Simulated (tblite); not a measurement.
# C7H13NP: the cost of one run

Computed with tblite 0.8.0 and PySCF 2.14.0, with density-fitted response routines of our own, on a single molecule, in the gas phase or a continuum. Atoms count from 0, in the outputs and in this text.

### Step 1. The molecule as given

22 atoms, charge 1, multiplicity 1; geometry from: force field or distance geometry start.

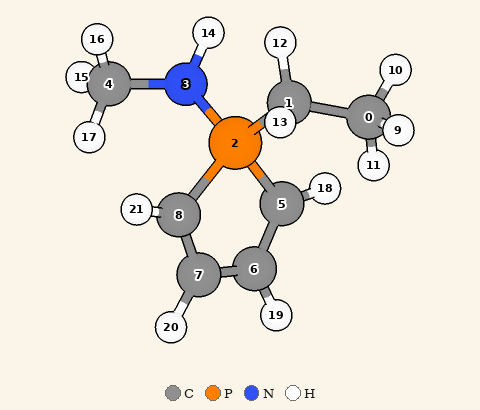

The starting geometry (carbon grey, phosphorus orange, nitrogen blue, hydrogen white), atoms numbered.

### Step 2. Optimising the geometry with GFN2-xTB

Job settings and geometry (Å):

```
{"job": {"kind": "relax", "xc": "GFN2-xTB", "basis": "xTB"}, "charge": 1, "multiplicity": 1}
C      2.486900     0.562500     0.765000
C      1.775600    -0.169800    -0.364600
P      0.041200    -0.171700    -0.028600
N     -0.668600    -1.710900     0.255200
C     -1.517200    -2.212100    -0.788400
C     -0.486800     0.918100     1.293200
C     -1.258500     1.839100     0.755200
C     -1.479100     1.755900    -0.623900
C     -0.896100     0.759900    -1.269600
H      3.297600     1.201800     0.341100
H      2.956900    -0.127800     1.481200
H      1.784500     1.242600     1.281600
H      2.123000    -1.237500    -0.354700
H      2.084900     0.319100    -1.300000
H     -0.020300    -2.423800     0.654300
H     -2.377300    -2.741400    -0.310000
H     -0.900600    -2.872100    -1.430700
H     -1.978100    -1.382500    -1.384800
H     -0.196900     0.821700     2.327600
H     -1.695200     2.630000     1.412400
H     -2.127400     2.476800    -1.186200
H     -0.958800     0.541400    -2.328000
```

Started as:

```
$ OMP_NUM_THREADS=1 python probes_run.py task.json out
```

One launch serves the whole session: the jobs run in the order shown.

**Question.** How long does this first job take on 1 thread of Arm Neoverse V2, shared host?

About 1.4 s.
